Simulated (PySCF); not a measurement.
# Excited-state calculation, with input and output: CH$_{2}$GeN

The run: excited-state calculation of CH$_{2}$GeN, multiplicity 2, SMILES N#[C][GeH2]. Method and program: CIS/STO-3G, UHF (PySCF 2.14.0).

The geometry comes from this level: PBE0-D4/def2-TZVP.

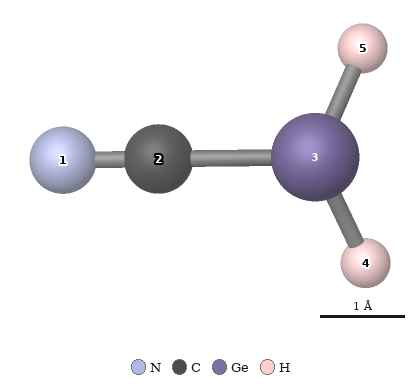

**Figure 1.** The structure (ball-and-stick view, seen at a tilt; atoms are numbered from 1 in the order of the input). Sticks mark near contacts. Bond lengths as drawn: C–Ge 1.91 Å, C–N 1.15 Å and Ge–H 1.53 Å.

Input file (run.py):
```python
from pyscf import gto, scf, tdscf

molecule = gto.M(
    atom=[
    ('N', (1.590700, -1.029300, 1.293200)),
    ('C', (0.838400, -0.535900, 0.570400)),
    ('Ge', (-0.315900, 0.241400, -0.740100)),
    ('H', (-1.658900, -0.498000, -0.695900)),
    ('H', (-0.404300, 1.748400, -0.468900)),
],
    basis='sto-3g',
    spin=1,
    verbose=3,
    max_memory=1860,
)

hf = scf.UHF(molecule)
hf.conv_tol = 1e-10
hf.kernel()
if not hf.converged:
    hf = hf.newton().run(hf.mo_coeff, hf.mo_occ)

energy = hf.e_tot
print('E = %.10f Eh' % energy)

td = tdscf.TDA(hf)
td.nstates = 3
td.kernel()
td.analyze()
roots = td.e * 27.211386
osc = td.oscillator_strength()
print('state   eV      nm      f')
for i, (w, f) in enumerate(zip(roots, osc), 1):
    print('%3d %9.4f %8.1f %9.5f' % (i, w, 1239.842 / w, f))
```

Run on 1 thread of Arm Neoverse V1, 24 GiB of memory available, shared host.

Launch command:
```bash
OMP_NUM_THREADS=1 python run.py
```

Log:
```
WARN: HOMO -0.319082725992245 >= LUMO -0.319082725992245

converged SCF energy = -2144.0205923864  <S^2> = 0.89514995  2S+1 = 2.1402336
E = -2144.0205923864 Eh
Excitation energies (eV)
[6.36452637 6.80842383 7.16603021]

** Excitation energies and oscillator strengths **
state   eV      nm      f
  1    6.3645    194.8   0.00353
  2    6.8084    182.1   0.00031
  3    7.1660    173.0   0.01000
```

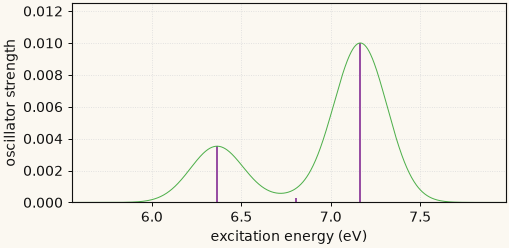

**Figure 2.** Computed excitations as sticks (degenerate states added up, dark ones marked on the axis), with a Gaussian envelope of 0.35 eV full width at half maximum, scaled to the tallest. Of the 3 states the lowest lies at 6.36 eV (f = 0.004); the strongest line is at 7.17 eV, or 173 nm (f = 0.010).

Results in brief:

```tsv
quantity	value
outcome	converged
total energy	−2144.020592 hartree
basis functions	30
⟨S²⟩	0.895
lowest excitation	6.36 eV
wall time	1.2 s
peak memory	0.11 GiB
```

Notes:

The record of the run, not the program, notes: spin contamination. ⟨S²⟩ is 0.90 against 0.75 for a pure state: the solution is spin-contaminated.
